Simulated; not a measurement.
# BSiNH4ClF: single-point calculation

The run: single-point calculation of BSiNH4ClF. Method and program: RKS B2PLYP/LANL2DZ.

The geometry comes from this level: PBE0-D4/def2-TZVP.

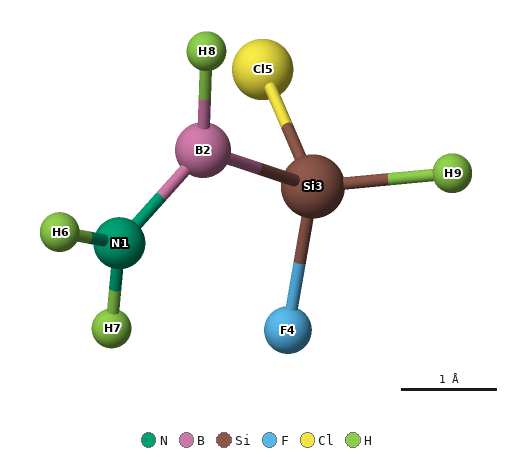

*The structure as given in the input (ball-and-stick view, seen at a tilt; atoms are numbered from 1 in the order of the input).*

Bond lengths as drawn: B–H 1.20 Å, B–N 1.38 Å, B–Si 2.01 Å, Cl–Si 2.06 Å, F–Si 1.61 Å, H–N 1.01 Å and H–Si 1.48 Å.

Outcome:

```json
{"quantity": "outcome", "value": "refused by the program"}
{"quantity": "hardware", "value": "4 threads of Arm Neoverse N1, 23 GiB of memory available, shared host"}
```

A setting was made wrong on purpose: basis. The program refused the input: “[file] can't be read: No such file or directory (os error 2)”

The input:
```yaml
crystal:
  periodic: [false, false, false]
  atoms:
    - {symbol: N, position_ang: [0.552444, -0.810857, -1.309838]}
    - {symbol: B, position_ang: [-0.186257, -0.830868, -0.141867]}
    - {symbol: Si, position_ang: [-0.172824, 0.809386, 1.014875]}
    - {symbol: F, position_ang: [0.832045, 1.886798, 0.372428]}
    - {symbol: Cl, position_ang: [-2.044020, 1.663564, 1.039505]}
    - {symbol: H, position_ang: [0.586154, -1.583247, -1.955905]}
    - {symbol: H, position_ang: [1.100879, -0.018074, -1.603527]}
    - {symbol: H, position_ang: [-0.812522, -1.812300, 0.134929]}
    - {symbol: H, position_ang: [0.232702, 0.649299, 2.432200]}
basis:
  gaussian: {orbitals: LANL2DZ, fitting: {mean_field: cc-pVTZ-jkfit}}
hamiltonian: {xc: {name: B2PLYP}, pseudopotentials: {relativity: none}}
accuracy: high
output: {forces: true}
```

Launched with:
```bash
dft run in.yaml --threads 4 --pin off --events-out ev --progress --plain --max-ram 10444MiB
```

The program's output:
```
Error: [file] can't be read: No such file or directory (os error 2)
```

The run behind this (9 atoms in its input) lasted 0.05 s of wall time on 4 threads of Arm Neoverse N1. The machine was shared, so the time is rough. The program was a development build.
